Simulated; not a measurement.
# Band structure of antimonene bilayer in an electric field

Antimonene bilayer, a = 4.066 Å in the plane. A PBE calculation by the program (a plane-wave cutoff of 420 eV and 12 × 12 × 1 k-points). The field stands at right angles to the layer. Each panel has its zero at its own valence-band top.

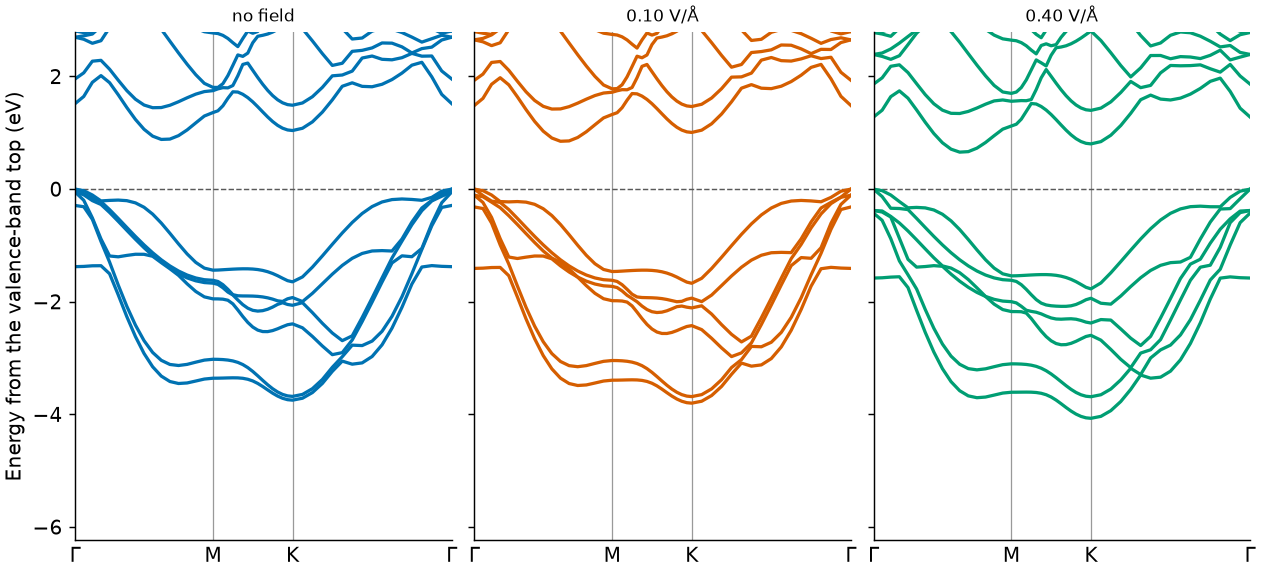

| field | gap on the path (eV) | smallest vertical gap (eV) | valence top | conduction bottom |
| --- | --- | --- | --- | --- |
| no field | 0.88 | 1.38 | Γ | between M and Γ (about 38 % of the way from M) |
| 0.10 V/Å | 0.85 | 1.38 | Γ | between M and Γ (about 38 % of the way from M) |
| 0.40 V/Å | 0.66 | 1.27 | Γ | between M and Γ (about 38 % of the way from M) |

The gap on this path is largest with no field, 0.88 eV, and smallest with 0.40 V/Å, 0.66 eV. Spin–orbit coupling is left out.

Run times and hardware (PBE-D3(BJ), Sb, 4 atoms, k-mesh 12×12×1, cutoff 420 eV), all on 4 threads of AMD EPYC 9R14 (Zen 4), shared host:

| run | runs | wall time |
| --- | --- | --- |
| SCF, bands and DOS | 1 | 7.8 s |
| SCF and bands | 2 | 7.7 to 8.7 s each |
